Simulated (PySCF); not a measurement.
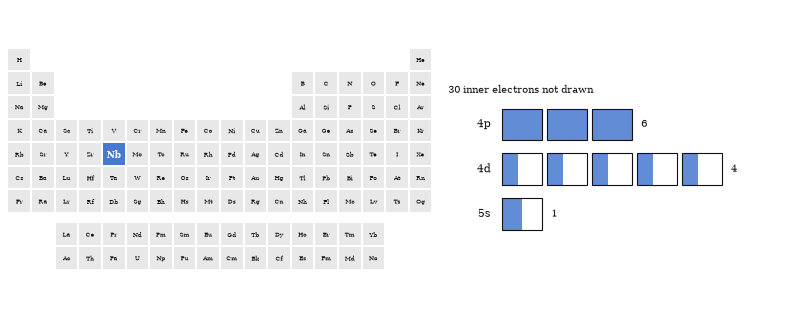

Left, the place of niobium in the periodic table; right, the outer shells of the nominal configuration: a box for each of the 2l + 1 orbitals, shaded by the share of the shell that is filled, with the electron count at the right.

**Run report: Nb, atomic calculation**

System: Nb, configuration 1s2 2s2 2p6 3s2 3p6 3d10 4s2 4p6 4d4 5s1, multiplicity 6.
Method: unrestricted B97-3, aug-cc-pwCVDZ-PP with ECP28, scalar-relativistic core potential (PySCF).

### Results in brief

- outcome: converged
- total energy (valence electrons, under a core potential): −56.631504 hartree
- ⟨S²⟩: 8.751
- ⟨L²⟩: 6.01
- SCF iterations: 7
- hardware: 1 CPU thread, shared host
- CPU time: 2 s (integrals apart)

### Input
```python
from pyscf import gto, scf, dft, mp, cc
mol = gto.M(atom="Nb 0 0 0", charge=0, spin=5, symmetry="D2h",
            basis="aug-cc-pwCVDZ-PP",
            ecp="aug-cc-pwCVDZ-PP")
mf = dft.UKS(mol, xc="HYB_GGA_XC_B97_3")
mf.irrep_nelec = {'Ag': (3, 1), 'B1g': (1, 0), 'B2g': (1, 0), 'B3g': (1, 0), 'B1u': (1, 1), 'B2u': (1, 1), 'B3u': (1, 1)}
mf.kernel()
```

The script is an equivalent of what the driver set up; the driver started from orbitals of its own, so the log can be shorter than this script's would be, and it computed the properties (radii, ⟨L²⟩, response) afterwards. It held the occupations shell by shell, which the script's counts by irreducible representation don't always enforce.

### Log (extracts)
```
damping factor = 0
level_shift factor = 0
DIIS = <class 'pyscf.scf.diis.CDIIS'>
diis_start_cycle = 1
diis_space = 10
diis_damp = 0
SCF conv_tol = 1e-09
SCF conv_tol_grad = None
number electrons alpha = 9  beta = 4
XC functionals = HYB_GGA_XC_B97_3
    T. W. Keal and D. J. Tozer.,  J. Chem. Phys. 123, 121103 (2005)
cycle= 1 E= -56.6313737897667  delta_E= -0.00528  |g|= 0.0112  |ddm|= 1.34
cycle= 2 E= -56.6314947722037  delta_E= -0.000121  |g|= 0.00358  |ddm|= 0.0572
cycle= 3 E= -56.6315021968822  delta_E= -7.42e-06  |g|= 0.00182  |ddm|= 0.0233
cycle= 4 E= -56.6315042659541  delta_E= -2.07e-06  |g|= 0.00054  |ddm|= 0.00577
cycle= 5 E= -56.6315044545374  delta_E= -1.89e-07  |g|= 6.05e-05  |ddm|= 0.0034
cycle= 6 E= -56.6315044553039  delta_E= -7.67e-10  |g|= 7.23e-05  |ddm|= 0.000467
cycle= 7 E= -56.6315044560528  delta_E= -7.49e-10  |g|= 1.48e-06  |ddm|= 0.00025
converged SCF energy = -56.6315044560528  <S^2> = 8.7507306  2S+1 = 6.0002435
```

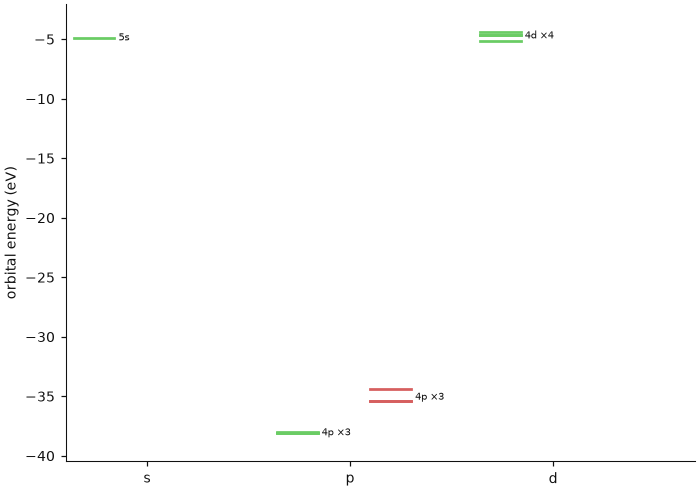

Orbital energies of the mean field, from the top down to −38.1 eV, by angular momentum, α spin at the left of each column and β at the right; ×n counts the orbitals under one label. The highest filled orbital is 4d α at −4.42 eV, the lowest empty one d α at −1.66 eV.

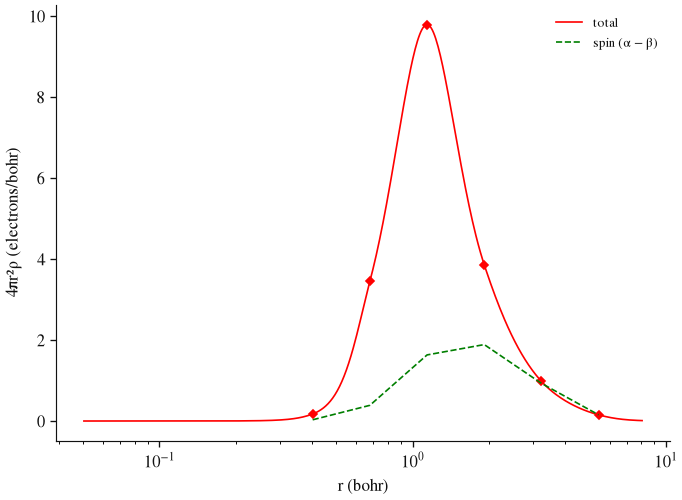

Spherically averaged radial density 4πr²ρ of the mean field (valence electrons alone, under a core potential) and its spin part; markers are the stored points, which are sparse, and the line is a monotone interpolation between them. The largest stored value is 9.79 electrons/bohr at r = 1.1 bohr. Root-mean-square radii of the shells: 4s 1.25, 4p 1.41, 4d 2.41, 5s 3.89 bohr.
